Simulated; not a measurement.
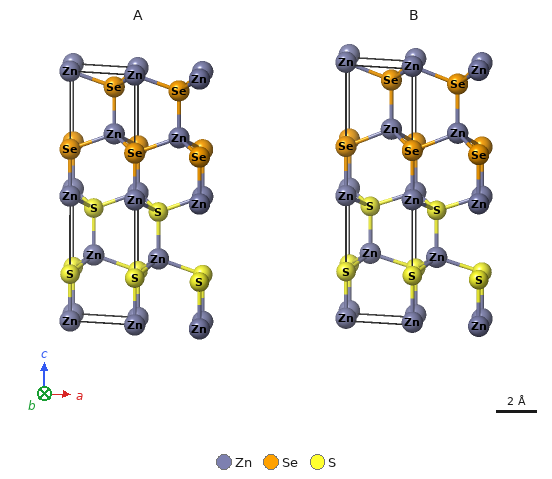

Two geometries of crystalline Zn2SeS (a generated structure, set up in P3m1) (coarse preliminary run), drawn at one scale. One is the start of a relaxation, the other its converged end. Style: ball-and-stick. Shown: the cell of the calculation, repeated 2 × 1 × 1 with one cell outlined, from a free direction.

All numbers below come from an electronic-structure code, DFT PBE, scalar-relativistic, plane waves, PAW. Set-up: plane-wave cutoff 420 eV; k-point mesh 6 × 6 × 2; occupations gaussian; smearing width 0.1 eV; no spin polarisation; cell and atoms relaxed; force threshold 0.04 eV/Å; at most 70 steps.

Which of the two is the end point?

Structure B is the relaxed one. After 3 accepted moves (4 points after the start) the energy has fallen by 39.2 meV per atom. The largest force component goes from 0.78 to 0.011 eV/Å. The pressure goes from 5.70 to 0.00 GPa. The SCF was repeated once at an unchanged geometry on a basis and grid sized afresh for the cell, which shifted the energy by 0.6 meV per atom at most. A Zn atom moves most relative to the cell: 0.14 Å along +c. Largest moves by element: Zn 0.14 Å, Se 0.08 Å, S 0.07 Å. The drawn cell changes as follows: a = b 3.854 → 3.950 Å (+2.5 %), c 12.622 → 12.933 Å (+2.5 %); the volume changes by +7.6 %. Some distances before and after: Se–Zn 2.367 → 2.482 Å, Se–Zn 2.361 → 2.448 Å, S–Zn 2.361 → 2.397 Å, S–Zn 2.367 → 2.355 Å. The space group stays P3m1 (No. 156). The run took 31 s on 1 thread of Intel(R) Xeon(R) 6975P-C (Granite Rapids) (shared host), peak memory 0.51 GiB.
